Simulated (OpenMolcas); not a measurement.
## O$_{2}$: excited-state calculation (part 1 of 2)

O$_{2}$, multiplicity 3, computed with CASSCF/pc-1 (OpenMolcas 26.06).

The geometry comes from this level: PBE0-D4/def2-TZVP.

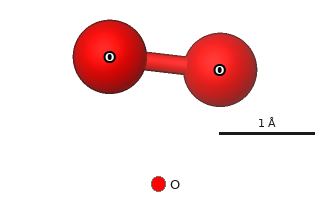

Fig. 1: The structure (ball-and-stick view, seen at a tilt).

**Input**
```
* O2 CASSCF
>>> EXPORT MOLCAS_PRINT=2

&GATEWAY
  Coord
  input.xyz
  Basis
  pc-1
  Group
  NoSym

&SEWARD

&RASSCF
  FileOrb
  $CurrDir/step1.RasOrb
  Spin
  3
  Nactel
  6 0 0
  Inactive
  5
  Ras2
  6
  CIRoot
  3 3 1
  OrbListing
  Nothing
```

**File input.xyz**
```
2

O      0.509550    -0.164850     0.262450
O     -0.509550     0.164850    -0.262450
```

Machine: 1 thread of Intel Xeon (Granite Rapids), 64 GiB of memory available, shared host.

Launched with:
```bash
export MOLCAS_MEM=1860
pymolcas step2.inp > step2.log
```

**What the program printed**
```
--- Start Module: gateway ---

                                              &GATEWAY

                       available to each process: 1.9 GB of memory, 1 thread

++    Symmetry information:
      ---------------------

                    Character Table for C1

                             E
                    a        1  x, y, xy, Rz, z, xz, Ry, yz, Rx, I
--

++    Basis set information:
      ----------------------

      Basis set label: O.PC-1.........

      Electronic valence basis set:
      ------------------
      Associated Effective Charge   8.000000 au
      Associated Actual Charge      8.000000 au
      Nuclear Model: Point charge

      Shell  nPrim  nBasis  Cartesian Spherical Contaminant
         s       7       3        X
         p       4       2        X
         d       1       1                 X
--

++    Molecular structure info:
      -------------------------

                    ************************************************
                    **** Cartesian Coordinates / bohr, angstrom ****
                    ************************************************

     Center  Label                x              y              z                     x              y              z
        1      O1               0.962910      -0.311521       0.495959              0.509550      -0.164850       0.262450
        2      O2              -0.962910       0.311521      -0.495959             -0.509550       0.164850      -0.262450
--

            Nuclear Potential Energy             28.39299305 au

--- Stop Module: gateway /rc=_RC_ALL_IS_WELL_ ---

--- Start Module: seward ---

                                              &SEWARD

                       available to each process: 1.9 GB of memory, 1 thread

               SEWARD will generate:
                  Multipole Moment integrals up to order  2
                  Kinetic Energy integrals
                  Nuclear Attraction integrals (point charge)
                  One-Electron Hamiltonian integrals
                  Velocity integrals
                  Orbital angular momentum around (  0.0000   0.0000   0.0000 )
                  Velocity quadrupole around (  0.0000   0.0000   0.0000 )
                  Two-Electron Repulsion integrals

                   Integrals are discarded if absolute value <: 1.00E-14
                   Integral cutoff threshold is set to       <: 1.00E-16

            Nuclear Potential Energy             28.39299305 au

      Basis set specifications :
      Symmetry species         a
      Basis functions           28

--- Stop Module: seward /rc=_RC_ALL_IS_WELL_ ---

--- Start Module: rasscf ---

                                              &RASSCF

                       available to each process: 1.9 GB of memory, 1 thread

      Header of the ONEINT file:
      --------------------------

      OrdInt status: non-squared

      Cartesian coordinates in angstrom:
      -----------------------------------------------------
      No.  Label        X            Y            Z
      -----------------------------------------------------
       1   O1         0.50955000  -0.16485000   0.26245000
       2   O2        -0.50955000   0.16485000  -0.26245000
      -----------------------------------------------------
      Nuclear repulsion energy =   28.39299305

++    Wave function specifications:
      -----------------------------

      Number of closed shell electrons          10
      Number of electrons in active shells       6
      Max number of holes in RAS1 space          0
      Max nr of electrons in RAS3 space          0
      Number of inactive orbitals                5
      Number of active orbitals                  6
      Number of secondary orbitals              17
      Spin quantum number                      1.0
      State symmetry                             1
--

++    Orbital specifications:
      -----------------------

      Symmetry species                           1
                                                 a
      Frozen orbitals                            0
      Inactive orbitals                          5
      Active orbitals                            6
      RAS1 orbitals                              0
      RAS2 orbitals                              6
      RAS3 orbitals                              0
      Secondary orbitals                        17
      Deleted orbitals                           0
      Number of basis functions                 28
--

++    CI expansion specifications:
      ----------------------------

      Number of CSFs                           189
      Number of determinants                   225
      Number of root(s) required                 3
      Root chosen for geometry opt.              3
      CI roots used                              1     2     3
      weights                                0.333 0.333 0.333
      highest root included in the CI            3
      max. size of the explicit Hamiltonian    189
--

++    Optimization specifications:
      ----------------------------

      RASSCF algorithm: Conventional
      Maximum number of macro iterations       200
      Maximum number of SX iterations          100
      Threshold for RASSCF energy            1.000E-08
      Threshold for max MO rotation          1.000E-01
      Threshold for max BLB element          1.000E-04
      Level shift parameter                  5.000E-01
      Make Quasi-Newton update
--

      The MO-coefficients are taken from the file:
      step1.RasOrb
      Title: RASSCF canonical orbitals for CASPT2

      Total molecular charge    0.00

      ************************************************************************************************************************
      *                                            Wave function control section                                             *
      ************************************************************************************************************************

                                         RASSCF iterations: Energy and convergence statistics
                                         ----------------------------------------------------

          iter iter root      energy       change     param      element    value   shift minimum  type update hh:mm:ss
 Nr of preliminary CI iterations:   1
        1   1    8    0  -149.44886706    0.00E+00  -7.76E-02    7  12 1  3.15E-02*  0.28   0.00    SX    NO    0:00:00
        2   1    9    0  -149.45144039   -2.57E-03*  7.67E-02    4  11 1  9.12E-03*  0.28   0.00    SX    NO    0:00:00
        3   1    9    0  -149.45165834   -2.18E-04*  1.16E-01*   4  11 1  3.70E-03*  0.29   0.00    SX    NO    0:00:00
        4   1    9    0  -149.45171129   -5.30E-05*  1.34E-01*   4  11 1  1.58E-03*  0.29   0.00    SX    NO    0:00:00
        5   1   10    0  -149.45175069   -3.94E-05* -3.63E-01*   4  11 1  5.99E-04*  0.29   2.50    QN   YES    0:00:00
        6   1   10    0  -149.45181858   -6.79E-05*  1.18E-01*   4  11 1 -1.37E-03*  0.29   1.21    QN   YES    0:00:00
        7   1   10    0  -149.45182647   -7.89E-06* -7.05E-02    4  11 1 -1.47E-03*  0.29   1.55    QN   YES    0:00:00
        8   1   10    0  -149.45183252   -6.05E-06* -7.77E-02    4  11 1 -1.01E-03*  0.29   2.35    LS   YES    0:00:00
        9   1   10    0  -149.45183552   -3.00E-06* -4.61E-02    4  11 1 -4.81E-04*  0.29   1.27    QN   YES    0:00:00
       10   1   10    0  -149.45183865   -3.13E-06* -3.49E-02    4  20 1  1.37E-04*  0.29   1.82    LS   YES    0:00:00
       11   1   10    0  -149.45183947   -8.20E-07* -1.59E-02    4  11 1  3.77E-04*  0.29   1.10    QN   YES    0:00:00
       12   1   10    0  -149.45183965   -1.71E-07* -5.74E-03    4  11 1  1.55E-04*  0.29   1.31    QN   YES    0:00:00
       13   1   10    0  -149.45183992   -2.76E-07* -8.36E-03    9  17 1  3.35E-05   0.29   2.50    LS   YES    0:00:00
       14   1   12    0  -149.45184092   -9.98E-07* -5.93E-02    4  11 1 -3.06E-04*  0.29   2.50    SX   YES    0:00:00
       15   1   12    0  -149.45187554   -3.46E-05* -7.25E-02    9  17 1  3.86E-04*  0.29   2.50    LS   YES    0:00:00
       16   1   13    0  -149.45198134   -1.06E-04*  5.56E-01*   9  17 1  7.61E-04*  0.29   2.50    LS   YES    0:00:00
       17   1   10    0  -149.45583084   -3.85E-03*  4.33E-01*  11  12 1  3.45E-03*  0.28   0.00    SX    NO    0:00:00
       18   1    9    0  -149.45941564   -3.58E-03* -8.85E-02    8  15 1 -3.62E-03*  0.28   1.16    QN   YES    0:00:00
       19   1    8    0  -149.45965038   -2.35E-04*  4.83E-02    9  17 1 -1.20E-03*  0.28   1.26    QN   YES    0:00:00
       20   1    8    0  -149.45972108   -7.07E-05*  1.01E-01*   9  27 1  5.70E-04*  0.27   2.28    QN   YES    0:00:00
       21   1    9    0  -149.45981039   -8.93E-05*  6.24E-02    6  12 1 -1.33E-03*  0.27   1.41    QN   YES    0:00:00
       22   1    9    0  -149.45984730   -3.69E-05* -3.68E-02    6  12 1 -1.15E-03*  0.27   1.68    QN   YES    0:00:00
       23   1    8    0  -149.45986836   -2.11E-05*  4.89E-02    9  17 1  4.66E-04*  0.27   1.78    QN   YES    0:00:00
       24   1    9    0  -149.45991519   -4.68E-05*  5.82E-02   10  16 1 -6.19E-04*  0.27   2.50    LS   YES    0:00:00
       25   1   10    0  -149.45999221   -7.70E-05* -2.10E-01*   6  12 1  1.78E-03*  0.27   2.50    QN   YES    0:00:00
       26   1   11    0  -149.45986764    1.25E-04* -1.39E-01*   6  12 1  6.03E-03*  0.27   0.28    SX   YES    0:00:00
       27   1   11    0  -149.46103711   -1.17E-03* -1.36E-01*   6  12 1  4.25E-03*  0.27   2.50    LS   YES    0:00:00
       28   1   10    0  -149.46245181   -1.41E-03* -1.34E-01*  10  16 1 -3.11E-03*  0.27   2.50    LS   YES    0:00:00
       29   1   13    0  -149.46396194   -1.51E-03* -3.59E-01*  10  16 1 -3.33E-03*  0.27   2.50    QN   YES    0:00:00
       30   1   11    0  -149.46635689   -2.39E-03*  1.42E-01*   6  12 1 -5.37E-03*  0.26   0.93    QN   YES    0:00:00
       31   1   11    0  -149.46666206   -3.05E-04* -2.85E-02    6  12 1 -6.04E-03*  0.26   0.90    QN   YES    0:00:00
       32   1   11    0  -149.46708998   -4.28E-04*  1.12E-01*   6  12 1 -4.58E-03*  0.26   2.50    QN   YES    0:00:00
       33   1   11    0  -149.46775142   -6.61E-04*  6.35E-02    6  12 1 -2.65E-03*  0.26   1.70    LS   YES    0:00:00
       34   1   11    0  -149.46789183   -1.40E-04* -4.60E-02    6  25 1 -2.25E-03*  0.26   1.28    QN   YES    0:00:00
       35   1   10    0  -149.46800302   -1.11E-04* -4.78E-02    3   6 1 -1.27E-03*  0.26   2.19    LS   YES    0:00:00
       36   1   10    0  -149.46804994   -4.69E-05*  2.54E-02    9  23 1 -1.27E-03*  0.26   1.16    QN   YES    0:00:00
       37   1   10    0  -149.46811347   -6.35E-05*  7.31E-02    9  16 1 -9.02E-04*  0.26   2.50    QN   YES    0:00:00
       38   1   10    0  -149.46821624   -1.03E-04*  1.24E-01*   9  16 1 -9.55E-04*  0.26   2.01    QN   YES    0:00:00
       39   1   10    0  -149.46834635   -1.30E-04*  2.57E-01*   9  23 1  1.73E-03*  0.26   2.50    QN   YES    0:00:00
       40   1   11    0  -149.46858858   -2.42E-04*  2.59E-01*   9  23 1  3.79E-03*  0.26   1.50    QN   YES    0:00:00
       41   1   10    0  -149.46878126   -1.93E-04* -1.35E-01*   9  23 1  5.46E-03*  0.26   1.06    QN   YES    0:00:00
       42   1   10    0  -149.46907640   -2.95E-04* -2.46E-01*   9  23 1  5.91E-03*  0.26   2.48    QN   YES    0:00:00
       43   1   11    0  -149.46992393   -8.48E-04* -5.30E-02    9  23 1  5.22E-03*  0.27   1.29    QN   YES    0:00:00
       44   1   10    0  -149.47053067   -6.07E-04*  5.07E-02    9  16 1  4.76E-03*  0.27   1.25    QN   YES    0:00:00
       45   1   10    0  -149.47070453   -1.74E-04*  3.02E-02    8  15 1  1.99E-03*  0.27   1.28    QN   YES    0:00:00
```
